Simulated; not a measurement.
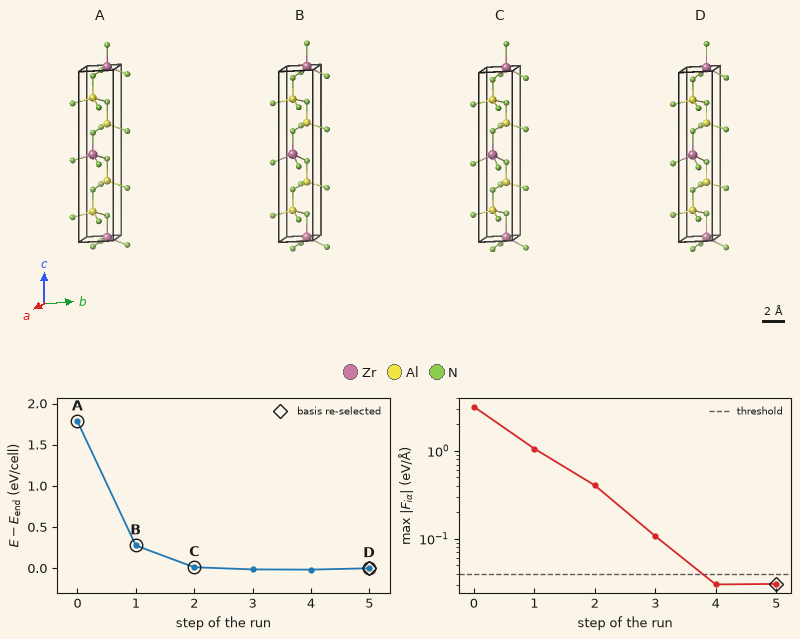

Frames of a relaxation of a crystal of ZrAl₂N₃ (a generated structure, set up in P6_3mc) (coarse preliminary run), marked on the history of the run. The picture is a ball-and-stick view of the cell of the calculation, seen slightly off an axis.

The calculation used DFT PBE, scalar-relativistic, plane waves, PAW. (plane-wave cutoff 420 eV; k-point mesh 6 × 6 × 1; occupations gaussian; smearing width 0.1 eV; no spin polarisation; cell and atoms relaxed; force threshold 0.04 eV/Å; at most 70 steps)

> What happens along the run?

After 4 accepted moves (5 points after the start) the energy has fallen by 1.782 eV per cell of the calculation. The largest force component goes from 3.2 to 0.031 eV/Å. Pressure: −4.53 GPa at the start and −0.17 GPa at the end. At 1 point the geometry stayed and the basis and grid were re-selected for the new cell (energy shift of 16.5 meV per cell of the calculation at most each time). The largest moves relative to the cell, 0.25 Å, are those of N atoms. Largest moves by element: N 0.25 Å, Al 0.13 Å, Zr 0.02 Å. Cell: a = b 3.362 → 3.266 Å (−2.9 %), c 16.140 → 16.033 Å (−0.7 %). Volume −6.3 %. Near-neighbour distances that change, for instance: N–Zr 2.071 → 2.254 Å, Al–N 2.071 → 1.924 Å, Zr–Zr 3.362 → 3.266 Å, Al–N 2.037 → 1.950 Å. Among the angles between lasting bonds that change: N–Zr–N 111.2° → 103.2°, Zr–N–Zr 111.2° → 103.2°, Zr–N–Al 107.7° → 115.2°. The space group stays P6_3mc (No. 186). Energy changes below include the shifts from bases selected anew. From step 0 to 1: N atoms move most (0.20 Å), volume −2.1 %, energy −1.506 eV per cell of the calculation. From step 1 to 2: N atoms move most (0.08 Å), volume −5.8 %, energy −0.264 eV per cell of the calculation. From step 2 to 5: N atoms move most (0.02 Å), volume +1.6 %, energy −12.5 meV per cell of the calculation.

```
step  E − E(0), meV/atom  largest force component, eV/Å  pressure, GPa  volume, Å³/atom                      note
   0                0.00                         3.1906          -4.53           13.168                          
   1             -125.47                         1.0626          -6.61           12.885                          
   2             -147.47                         0.4063           2.79           12.143                          
   3             -149.66                         0.1074          -0.38           12.381                          
   4             -149.88                         0.0302           0.02           12.344                          
   5             -148.51                         0.0306          -0.17           12.344  same geometry, new basis
```

Timing: the PBE cell relaxation behind this (12 atoms in its input) took 60 s of wall time on one thread of Intel Xeon at 2.5 GHz (Skylake/Cascade Lake), with a peak memory of 0.41 GiB. The command was `dft run input.yaml --threads 1 --pin off --max-ram 2560MiB --backend cpu --events-out ev --progress --plain --runs-dir out`. The host was shared, and the program was a development build.
